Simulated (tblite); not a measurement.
**Geometry relaxation of C4H12BNSi (part 1 of 2)**

C4H12BNSi, SMILES CB(C)N1CC[SiH2]1, computed with GFN2-xTB geometry optimisation, gas phase (tblite 0.8.0).

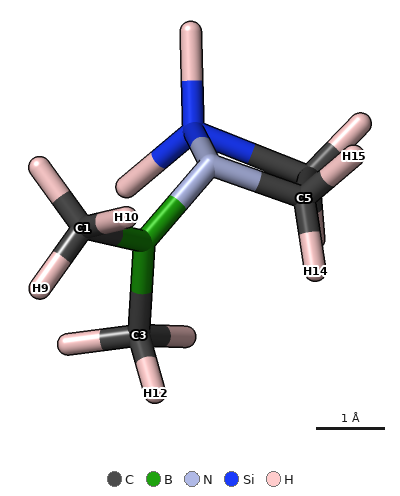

Fig. 1: The starting structure (stick view, seen at a tilt; atoms are numbered from 1 in the order of the input).

Input file
```
{"job": {"xc": "GFN2-xTB", "basis": "xTB", "kind": "relax"}, "charge": 0, "multiplicity": 1}
C     -2.162600     1.312400    -0.481800
B     -1.001000     0.295300    -0.183500
C     -1.330900    -1.275900    -0.084500
N      0.419900     0.860400     0.048200
C      1.087900     0.291800     1.259500
C      2.219700    -0.492100     0.577700
Si     1.598500     0.087700    -1.051900
H     -1.930100     1.880700    -1.404700
H     -3.126300     0.771400    -0.613500
H     -2.272500     2.026500     0.368400
H     -0.441500    -1.877700     0.137200
H     -2.095700    -1.441400     0.712600
H     -1.764800    -1.606600    -1.048400
H      0.448000    -0.365800     1.875700
H      1.493500     1.128200     1.876400
H      2.119400    -1.588200     0.722200
H      3.231400    -0.082600     0.822800
H      1.022800    -1.000300    -1.867900
H      2.474600     1.085300    -1.671600
```

The first line tells a small driver script what to run in tblite; the rest is the geometry in Å.

Hardware: 1 CPU thread, shared host.

Command:
```bash
OMP_NUM_THREADS=1 python <driver script> task.json out
```

What the program printed
```
step      E/eV     max force
  0    -559.10968    2.319
  1    -559.32145    1.401
  2    -559.43191    0.783
  3    -559.47620    0.631
  4    -559.51148    0.335
  5    -559.53033    0.386
  6    -559.56766    0.639
  7    -559.59182    0.605
  8    -559.61283    0.361
  9    -559.62667    0.259
 10    -559.63971    0.272
 11    -559.65057    0.392
 12    -559.65991    0.361
 13    -559.66719    0.205
 14    -559.67405    0.232
 15    -559.68334    0.297
 16    -559.69728    0.425
 17    -559.71502    0.458
 18    -559.73219    0.348
 19    -559.74765    0.327
 20    -559.76386    0.327
 21    -559.78124    0.426
 22    -559.80051    0.394
 23    -559.81800    0.352
 24    -559.83292    0.293
 25    -559.84669    0.337
 26    -559.85953    0.296
 27    -559.87089    0.256
 28    -559.88202    0.278
 29    -559.89394    0.362
 30    -559.91369    0.543
 31    -559.94036    0.449
 32    -559.99821    0.540
 33    -560.01856    0.587
 34    -560.05326    0.506
 35    -560.10053    0.482
 36    -560.12085    0.451
 37    -560.13737    0.296
 38    -560.16161    0.331
 39    -560.17416    0.322
 40    -560.19615    0.318
 41    -560.21238    0.315
 42    -560.23161    0.316
 43    -560.25626    0.365
 44    -560.27949    0.383
 45    -560.30085    0.414
 46    -560.31815    0.328
 47    -560.34092    0.245
 48    -560.35493    0.307
 49    -560.37473    0.378
 50    -560.39071    0.349
 51    -560.40750    0.285
 52    -560.42077    0.274
 53    -560.42530    0.272
 54    -560.44007    0.225
 55    -560.44839    0.239
 56    -560.46015    0.207
 57    -560.46473    0.193
 58    -560.47084    0.191
 59    -560.47787    0.187
 60    -560.48655    0.295
 61    -560.49481    0.263
 62    -560.50097    0.184
 63    -560.50523    0.157
 64    -560.50916    0.190
 65    -560.51334    0.196
 66    -560.51693    0.153
 67    -560.51987    0.114
 68    -560.52270    0.139
 69    -560.52600    0.192
 70    -560.52951    0.149
 71    -560.53299    0.130
 72    -560.53655    0.151
 73    -560.54054    0.192
 74    -560.54459    0.201
 75    -560.54846    0.136
 76    -560.55190    0.131
 77    -560.55552    0.154
 78    -560.55947    0.211
 79    -560.56357    0.177
 80    -560.56627    0.103
 81    -560.56766    0.081
 82    -560.56843    0.085
 83    -560.56914    0.077
 84    -560.56980    0.064
 85    -560.57053    0.073
 86    -560.57131    0.100
 87    -560.57200    0.084
 88    -560.57242    0.041
 89    -560.57263    0.032
 90    -560.57280    0.031
 91    -560.57298    0.035
 92    -560.57316    0.035
 93    -560.57335    0.035
 94    -560.57356    0.040
 95    -560.57383    0.042
 96    -560.57414    0.035
 97    -560.57443    0.039
 98    -560.57468    0.037
 99    -560.57492    0.044
100    -560.57520    0.038
101    -560.57549    0.042
102    -560.57579    0.036
103    -560.57610    0.039
104    -560.57647    0.045
105    -560.57687    0.041
106    -560.57724    0.040
107    -560.57756    0.039
108    -560.57786    0.040
109    -560.57814    0.034
110    -560.57839    0.041
111    -560.57863    0.038
112    -560.57886    0.036
113    -560.57908    0.043
114    -560.57928    0.037
115    -560.57945    0.031
116    -560.57960    0.032
117    -560.57975    0.029
118    -560.57988    0.024
119    -560.57999    0.024
120    -560.58008    0.024
121    -560.58017    0.027
122    -560.58028    0.027
123    -560.58039    0.027
124    -560.58049    0.026
125    -560.58058    0.026
126    -560.58067    0.022
127    -560.58075    0.020
128    -560.58081    0.018
129    -560.58085    0.017
130    -560.58088    0.015
131    -560.58091    0.011
132    -560.58094    0.011
133    -560.58096    0.011
134    -560.58098    0.012
135    -560.58100    0.010
136    -560.58102    0.009
137    -560.58103    0.011
138    -560.58106    0.015
139    -560.58108    0.017
140    -560.58112    0.014
141    -560.58116    0.017
142    -560.58120    0.019
143    -560.58125    0.022
144    -560.58133    0.026
145    -560.58145    0.036
146    -560.58164    0.041
147    -560.58191    0.045
148    -560.58227    0.068
149    -560.58272    0.085
150    -560.58331    0.072
151    -560.58346    0.125
152    -560.58372    0.129
153    -560.58460    0.064
154    -560.58498    0.061
155    -560.58557    0.080
156    -560.58599    0.071
157    -560.58669    0.096
158    -560.58750    0.049
159    -560.58793    0.072
160    -560.58832    0.046
161    -560.58875    0.052
162    -560.58929    0.043
163    -560.58968    0.077
164    -560.59003    0.054
165    -560.59040    0.054
166    -560.59074    0.062
167    -560.59100    0.061
168    -560.59150    0.075
169    -560.59189    0.059
170    -560.59197    0.100
171    -560.59241    0.035
172    -560.59257    0.037
173    -560.59285    0.101
174    -560.59318    0.036
175    -560.59336    0.033
176    -560.59371    0.075
177    -560.59386    0.022
178    -560.59394    0.021
179    -560.59406    0.019
180    -560.59410    0.017
181    -560.59415    0.015
182    -560.59420    0.012
183    -560.59424    0.012
184    -560.59428    0.013
185    -560.59430    0.011
186    -560.59432    0.009
187    -560.59434    0.009
188    -560.59436    0.010
189    -560.59438    0.011
190    -560.59440    0.011
191    -560.59443    0.012
192    -560.59445    0.012
193    -560.59448    0.013
194    -560.59452    0.012
195    -560.59454    0.009
196    -560.59457    0.010
197    -560.59460    0.011
198    -560.59463    0.009
199    -560.59464    0.007
200    -560.59466    0.009
201    -560.59469    0.012
202    -560.59472    0.012
203    -560.59474    0.011
204    -560.59476    0.013
205    -560.59477    0.007
206    -560.59479    0.007
207    -560.59481    0.008
208    -560.59482    0.007
209    -560.59483    0.006
210    -560.59484    0.006
211    -560.59485    0.006
212    -560.59486    0.006
213    -560.59486    0.006
214    -560.59487    0.005
215    -560.59488    0.007
216    -560.59488    0.009
217    -560.59490    0.009
218    -560.59491    0.006
219    -560.59491    0.005
220    -560.59492    0.008
221    -560.59493    0.009
222    -560.59494    0.008
223    -560.59495    0.008
224    -560.59496    0.008
225    -560.59498    0.012
226    -560.59501    0.015
227    -560.59503    0.012
228    -560.59506    0.012
229    -560.59508    0.011
230    -560.59511    0.012
231    -560.59513    0.010
232    -560.59514    0.008
233    -560.59515    0.007
234    -560.59516    0.009
235    -560.59517    0.009
236    -560.59518    0.007
237    -560.59519    0.005
238    -560.59519    0.006
239    -560.59520    0.007
240    -560.59521    0.007
241    -560.59521    0.005
242    -560.59522    0.008
243    -560.59522    0.009
244    -560.59523    0.005
245    -560.59523    0.004
246    -560.59523    0.004
247    -560.59524    0.005
248    -560.59524    0.005
249    -560.59524    0.003
250    -560.59524    0.002
```

Trajectory as extended XYZ (Å, eV, eV/Å), 12 frames, from step=0 to step=250
```
19
Properties=species:S:1:pos:R:3:forces:R:3 step=0 energy=-559.10968
C    -2.1626    1.3124   -0.4818   -0.4000   0.0240  -0.0920
B    -1.0010    0.2953   -0.1835    1.3440   0.6370   0.5270
C    -1.3309   -1.2759   -0.0845   -0.1690   0.4810   0.3050
N     0.4199    0.8604    0.0482   -1.5430  -1.7150  -0.2400
C     1.0879    0.2918    1.2595    0.3980   0.0830   0.0320
C     2.2197   -0.4921    0.5777    1.1360  -0.4920   1.2370
Si    1.5985    0.0877   -1.0519   -0.8490   0.7580  -0.9980
H    -1.9301    1.8807   -1.4047   -0.3170  -0.1460   0.6550
H    -3.1263    0.7714   -0.6135    0.5440   0.6180   0.0050
H    -2.2725    2.0265    0.3684    0.0610  -0.4260  -0.8190
H    -0.4415   -1.8777    0.1372   -0.4270   0.0080  -0.0600
H    -2.0957   -1.4414    0.7126    0.5580  -0.0580  -0.6730
H    -1.7648   -1.6066   -1.0484    0.2090   0.0880   0.6210
H     0.4480   -0.3658    1.8757    0.1400   0.5040  -0.2340
H     1.4935    1.1282    1.8764   -0.5030  -0.5030  -0.3160
H     2.1194   -1.5882    0.7222    0.5090   0.7870   0.2390
H     3.2314   -0.0826    0.8228   -0.7610  -0.8680   0.1340
H     1.0228   -1.0003   -1.8679    0.2980   0.2630  -0.1660
H     2.4746    1.0853   -1.6716   -0.2260  -0.0430  -0.1580
19
Properties=species:S:1:pos:R:3:forces:R:3 step=22 energy=-559.80051
C    -2.0931    1.3441   -0.5364   -0.0610   0.0280  -0.1120
B    -1.0780    0.2155   -0.1155    0.1590  -0.0270   0.1340
C    -1.5393   -1.2828    0.1260   -0.0370  -0.0970   0.0040
N     0.3304    0.5003   -0.0079    0.0740  -0.0060  -0.1090
C     1.0839    0.1365    1.2008    0.1860  -0.1100   0.0270
C     2.3451   -0.4290    0.5622    0.2600  -0.1000  -0.2790
Si    1.6353    0.1776   -1.1171    0.2270   0.0060   0.0050
H    -1.7338    1.8966   -1.3985    0.0100   0.0390  -0.1370
H    -3.0837    0.9579   -0.7577   -0.0620   0.0620  -0.0350
H    -2.1963    2.0869    0.2557    0.0200  -0.1100   0.0310
H    -0.7063   -1.9258    0.4052   -0.0690  -0.0230   0.1060
H    -2.3507   -1.4400    0.8340    0.0270   0.0990   0.0160
H    -1.9000   -1.6571   -0.8332   -0.0690   0.0130  -0.0170
H     0.5537   -0.5569    1.8487   -0.1200  -0.0860   0.0930
H     1.3179    1.0408    1.7665   -0.2090   0.0860   0.0700
H     2.3772   -1.5166    0.6379    0.0280   0.0850  -0.0190
H     3.2835   -0.0444    0.9596   -0.1180   0.0430  -0.0740
H     1.5963   -0.9223   -2.1211   -0.1300   0.3100   0.2050
H     2.1481    1.4281   -1.7165   -0.1160  -0.2110   0.0890
19
Properties=species:S:1:pos:R:3:forces:R:3 step=45 energy=-560.30085
C    -1.7554    1.1487   -0.8745   -0.0130  -0.1220  -0.0440
B    -1.0629   -0.0847   -0.1527   -0.1340   0.0720   0.3850
C    -2.0081   -1.1587    0.5512   -0.1180   0.1090   0.0150
N     0.3384   -0.0188   -0.0277   -0.0950  -0.0390  -0.2830
C     1.1961   -0.4533    1.0773   -0.1240  -0.0510  -0.1320
C     2.5558   -0.1265    0.4484   -0.0810  -0.1890  -0.0090
Si    1.6246    0.5153   -1.0876   -0.1050   0.0050   0.1060
H    -1.1042    1.5493   -1.6459   -0.0810   0.2290  -0.0240
H    -2.7346    0.9563   -1.3025   -0.0060  -0.0790  -0.0750
H    -1.9085    1.9157   -0.1037    0.1450  -0.0890  -0.2720
H    -1.5472   -1.8239    1.2815    0.0060   0.1020  -0.1350
H    -2.8315   -0.6361    1.0323    0.0300   0.0540   0.2750
H    -2.5187   -1.7715   -0.1935    0.2720  -0.0900  -0.0810
H     1.0434   -1.4922    1.3684    0.0450  -0.1170  -0.1130
H     0.9688    0.1753    1.9356    0.0860   0.0140   0.2510
H     3.1969   -0.9867    0.3080    0.0140  -0.1890  -0.0100
H     3.1104    0.5942    1.0285    0.1550   0.2250   0.0650
H     1.6212   -0.2445   -2.3490    0.0710   0.0910   0.1500
H     1.8056    1.9513   -1.3014   -0.0660   0.0630  -0.0680
19
Properties=species:S:1:pos:R:3:forces:R:3 step=68 energy=-560.52270
C    -1.7362    1.0765   -1.0597   -0.0530   0.0080   0.0160
B    -1.0786    0.0349   -0.0522   -0.0450   0.0820   0.0240
C    -1.9977   -0.9718    0.7636    0.0230   0.0160   0.0100
N     0.3156    0.0418    0.0441   -0.0290  -0.0310  -0.0330
C     1.1938   -0.6731    0.9794   -0.0430   0.0030   0.0080
C     2.5407   -0.1314    0.4731    0.0340  -0.1340  -0.0100
Si    1.5911    0.6920   -0.9639   -0.0420  -0.0750   0.0020
H    -1.0347    1.3764   -1.8357   -0.0530  -0.0060  -0.0540
H    -2.6439    0.7093   -1.5328    0.0380  -0.0720  -0.0500
H    -2.0286    1.9865   -0.5351    0.0610  -0.0270   0.0640
H    -1.4667   -1.5618    1.5070    0.0000   0.0450   0.0280
H    -2.8291   -0.4713    1.2597    0.0610  -0.0270  -0.0330
H    -2.4366   -1.6733    0.0539   -0.0510  -0.0170   0.0390
H     1.0904   -1.7569    0.8673    0.0680   0.0570  -0.0170
H     0.9775   -0.4194    2.0215   -0.0310   0.0460  -0.0770
H     3.2563   -0.9108    0.2187   -0.0210   0.0570   0.0220
H     3.0150    0.5429    1.1825   -0.0260  -0.0310  -0.0280
H     1.6744   -0.0203   -2.2477    0.0460   0.0720   0.0230
H     1.5875    2.1393   -1.1513    0.0630   0.0340   0.0670
```

Run time: the GFN2-xTB geometry optimisation behind this (19 atoms in its input) took 1.8 s (wall time) on one thread of AMD EPYC 7B13. The machine was shared with other jobs, which can slow a run.
